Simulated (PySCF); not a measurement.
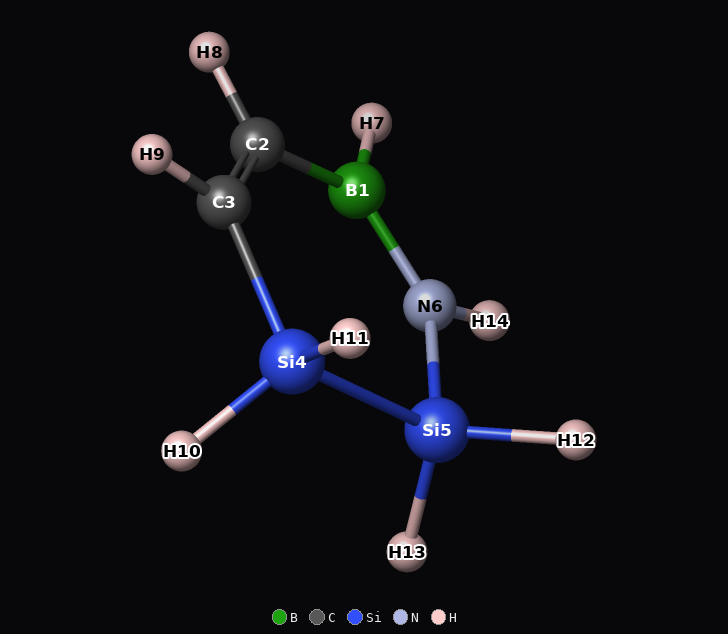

The geometry was computed by an optimisation with GFN2-xTB. No frequency run is at hand to confirm it as a minimum. Method: B3LYP/pcJ-1 indirect spin-spin coupling, non-relativistic, gas phase (PySCF 2.14.0). Isotopes: 11B, 13C, 1H, 15N, 29Si.

Give the spin–spin coupling constants of these pairs, with the number of bonds between them: C3/Si4, Si4/H10, Si4/Si5, Si5/N6, B1/H14, B1/Si5, Si4/H12, Si5/H14, Si5/H10, B1/Si4, Si5/H7.

```tsv
pair	bonds apart	J (Hz)
C3, Si4	1	−56.6
Si4, H10	1	−204.3
Si4, Si5	1	97.8
Si5, N6	1	7.5
B1, H14	2	−5.4
B1, Si5	2	−0.6
Si4, H12	2	−12.5
Si5, H14	2	0.6
Si5, H10	2	−12.1
B1, Si4	3	−8.8
Si5, H7	3	−11.1
```

The geometry is semi-empirical. Around B, Si such bond lengths and angles can be off by a tenth of an ångström or more and by several degrees, and values that hang on the shape move with them.

The B3LYP/pcJ-1 indirect spin-spin coupling run behind this (14 atoms in its input) needed 1.9 min of wall time on one thread of Arm Neoverse N1, with a peak memory of 1 GiB. The host was shared with other jobs.
